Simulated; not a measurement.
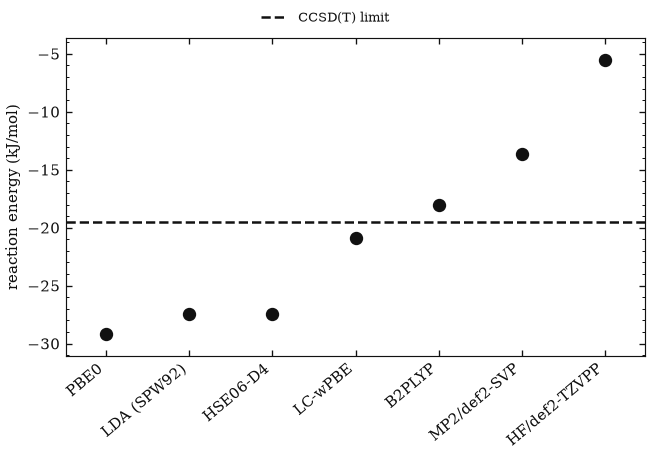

Electronic reaction energy of SiPH₅O₂ (O[SiH2]OP) + H₂S (S) → PH₃S (PS) + SiH₄O₂ (O[SiH2]O) (SMILES in brackets) at several levels (functionals in def2-TZVPP unless a basis is named), isolated molecules at PBE0-D4 triple-zeta geometries, minima by their frequencies, no zero-point or thermal terms. The line is frozen-core CCSD(T) at the basis limit (MP2 extrapolated from triple and quadruple zeta, plus CCSD(T) less MP2 in a smaller set). B2PLYP holds a correlation term that converges slowly with the basis, so part of the distance to the limit is basis error. No dispersion term is added to PBE0, LC-wPBE and B2PLYP. The distance of MP2/def2-SVP to the limit includes basis error.

> What range do the values span, the line included?

From −29.1 kJ/mol (PBE0) to −5.6 kJ/mol (HF/def2-TZVPP).

> Give the values.

```tsv
level	kJ/mol	less CCSD(T) limit
PBE0	−29.1	−9.7
LDA (SPW92)	−27.4	−7.9
HSE06-D4	−27.4	−7.9
LC-wPBE	−20.9	−1.4
B2PLYP	−18.0	1.5
MP2/def2-SVP	−13.7	5.8
HF/def2-TZVPP	−5.6	13.9
CCSD(T) limit	−19.5	0.0
```

Caveats: one conformer of each flexible molecule.
